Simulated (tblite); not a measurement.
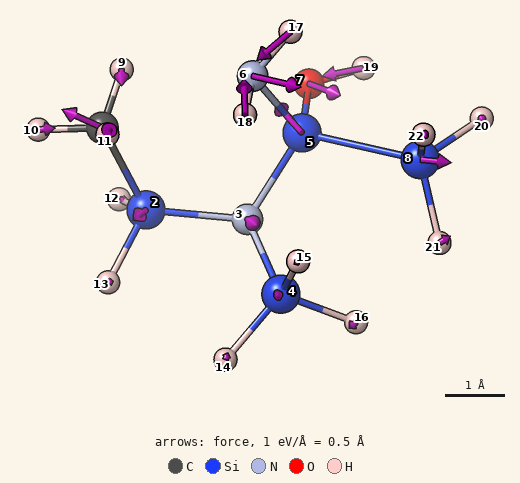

Starting geometry of CH14N2OSi4 with the computed forces as purple arrows. Style: ball-and-stick. Shown at a tilt.

Level of theory: GFN2-xTB geometry optimisation, gas phase (tblite). 

Question: What follows when this structure is relaxed?

Answer: It isn't relaxed: the largest force vector, on an N atom, is 2.13 eV/Å. The final displacements have little in common with the starting forces (cosine between the two patterns 0.18). Over 231 geometry steps the energy falls by 30.8 kcal/mol. The atom that moves furthest after the best rigid fit is an H atom (2.52 Å). By element the largest moves are H 2.52 Å, Si 0.98 Å, N 0.88 Å, C 0.82 Å, O 0.82 Å. Some distances before and after: Si–Si 3.308 → 4.035 Å, O–Si 1.712 → 1.627 Å, Si–Si 2.233 → 2.293 Å, H–N 1.062 → 1.008 Å. Among the angles between lasting bonds that change: N–Si–Si 105.9° → 119.8°, Si–N–H 104.9° → 117.4°, Si–O–H 111.1° → 120.4°. Among other motions, groups turn about O–Si by about 170°.

Timing: the GFN2-xTB geometry optimisation behind this (22 atoms in its input) needed 2.9 s of wall time on one thread of Intel Xeon 6975P-C, with a peak memory of 0.19 GiB. The host was shared with other jobs.
